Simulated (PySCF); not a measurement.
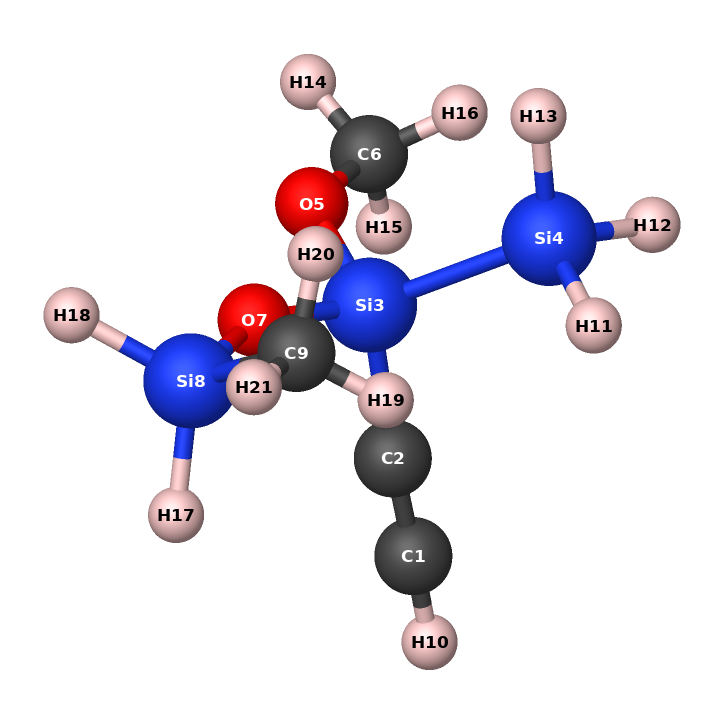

Every bond is drawn as one stick. The geometry was computed by an optimisation with GFN2-xTB. No frequency run is at hand to confirm it as a minimum. Method: PBE0/pcSseg-1 (PySCF 2.14.0).

> Which bond between heavy atoms has the highest Mayer bond order?

C1–C2, 2.56, at a length of 1.203 Å.

List the Mayer bond orders of C1–C2, C2–Si3, Si3–Si4, Si3–O5, Si3–O7, O5–C6, O7–Si8, Si8–C9 (bonds between heavy atoms, one of each equivalent set).

| bond | Mayer order | length (Å) |
| --- | --- | --- |
| C1–C2 | 2.56 | 1.203 |
| C2–Si3 | 0.79 | 1.867 |
| Si3–Si4 | 0.92 | 2.298 |
| Si3–O5 | 1.01 | 1.626 |
| Si3–O7 | 0.97 | 1.620 |
| O5–C6 | 0.91 | 1.390 |
| O7–Si8 | 0.91 | 1.619 |
| Si8–C9 | 0.94 | 1.897 |

The geometry is semi-empirical. Around Si such bond lengths and angles can be off by a tenth of an ångström or more and by several degrees, and values that hang on the shape move with them.

Cost: the PBE0/pcSseg-1 NMR shielding run behind this (21 atoms in its input) took 2.1 min (wall time) on one thread of Arm Neoverse N1, with a peak memory of 1.1 GiB. The host was shared with other jobs, which can slow a run.
